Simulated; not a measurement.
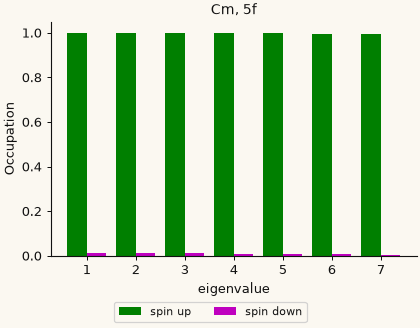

Eigenvalues of the local occupation matrix of the f shell (Löwdin-orthogonalised atomic projectors).

The material is CmGe2, space group P6/mmm (No. 191), 3 atoms in the cell, AlB2 type.

Computed with an electronic-structure code: DFT PBE+U, scalar-relativistic, plane waves, PAW, Ueff = 4 eV on Cm f, spin-polarised, 10×10×8 k mesh, 420 eV cutoff.

### What configuration do these occupations show?

Counting eigenvalues over 0.6 as filled, Cm has 7 filled f states (f⁷), 7 up and 0 down; the eigenvalues sum to 7.1.

The run may have settled in a state above the lowest, so this need not be the ground state. The structure was built from a prototype or by substitution, so it need not be a known phase. Spin-orbit coupling is left out, which matters for Cm.

Run time: the PBE+U single point behind this (3 atoms in its input) took 7.1 s of wall time on 2 threads (processor not recorded). The program was a development build.
